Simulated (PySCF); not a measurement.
Single-point calculation of BBr (charge +1)

BBr, charge +1, multiplicity 2, set up with UHF/def2-tzv2p, TDHF (PySCF 2.14.0).

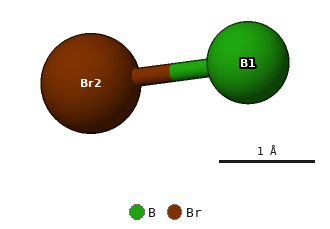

**Figure 1.** The input geometry (ball-and-stick view, seen at a tilt; atoms are numbered from 1 in the order of the input). Bond lengths as drawn: B–Br 1.83 Å.

**Input file**
```python
from pyscf import gto, scf, tdscf

mol = gto.M(
    atom='B 0 0 0; Br 0 0 1.827',
    basis='def2-tzv2p',
    charge=1,
    spin=1,
    symmetry=True,
    verbose=4,
)
mf = scf.UHF(mol)
mf = mf.density_fit(auxbasis='def2-universal-jkfit')
mf.kernel()
td = tdscf.TDHF(mf)
td.nstates = 3
td.kernel()
td.analyze()
mf.dip_moment()
print('orbital energies (hartree):', [e[max(0, n-3):n+3].round(4) for e, n in zip(mf.mo_energy, mol.nelec)])
```

Run on 1 CPU thread, shared host.

Launched with:
```bash
OMP_NUM_THREADS=1 python input.py
```

**Output**
```
KeyError: 'Basis set def2-tzv2p does not exist'

During handling of the above exception, another exception occurred:

pyscf.lib.exceptions.BasisNotFoundError: def2-tzv2p
```

**Outcome**

- outcome: refused by the program

Some settings of this run were drawn to be unusual or wrong. The program refused the input: “def2-tzv2p”

Cost: the PySCF run behind this (2 atoms in its input) lasted 0.46 s of wall time on one thread of AMD EPYC 9R45. The machine was shared, so the time is rough.
